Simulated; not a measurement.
```
CELL_PARAMETERS angstrom
3.29785 0.00000 0.00000
0.00000 3.29785 0.00000
0.00000 0.00000 13.93637
ATOMIC_POSITIONS crystal
Zr 0.00000 0.00000 0.16970
Zr 0.50000 0.50000 0.33940
Zr 0.50000 0.50000 0.66060
Zr 0.00000 0.00000 0.83030
Zr 0.50000 0.50000 0.00000
Ti 0.00000 0.00000 0.50000
C 0.00000 0.00000 0.00000
C 0.50000 0.50000 0.16918
C 0.00000 0.00000 0.34130
C 0.50000 0.50000 0.50000
C 0.00000 0.00000 0.65870
C 0.50000 0.50000 0.83082
```

Space group P4/mmm; a structure generated by program, which may or may not match a known phase; computed pressure about −6 GPa in this cell; computed without spin polarisation.

Computed with DFT PBEsol, scalar-relativistic, plane waves, PAW.

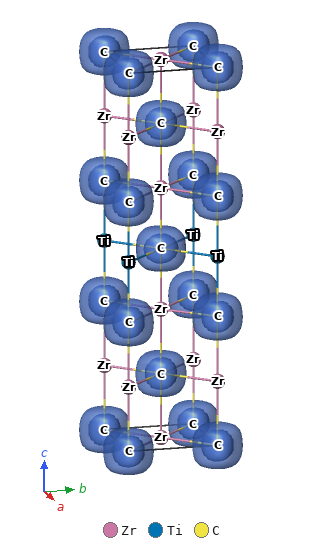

Zr$_{5}$TiC$_{6}$. Isosurface of the ELF at 0.75 (blue), seen slightly off an axis. Core shells and regions of very low density are left out. Sticks mark near contacts.

Question: What do the ELF domains correspond to?

Answer: At this value the surface marks out six regions wrapped around C (the valence shell of each), counted in one cell of 12 atoms. Any copies at cell faces, edges or corners count once. Profiles from the grid: Ti–C (2.21 Å): the ELF peaks at about 0.80 in the valence shell of C, 0.7 Å from its nucleus, and is about 0.30 at the midpoint. Zr–C (2.24 Å): the ELF peaks at about 0.80 in the valence shell of C, 0.6 Å from its nucleus, and drops to about 0.25 between the two atoms; no localised pair shows between them.

Question: Metal or insulator at this level of theory?

Answer: It is gapless in this calculation (a metal or semimetal).

Timing: the PBEsol single point behind this (12 atoms in its input) needed 10 s of wall time on 4 threads of AMD EPYC 9R45 (Zen 5), with a peak memory of 1.3 GiB. The command was `dft run input.yaml --threads 4 --pin off --max-ram 8192MiB --backend cpu --events-out ev --progress --plain --runs-dir out`. The host was shared, so the time is rough. The program was a development build.
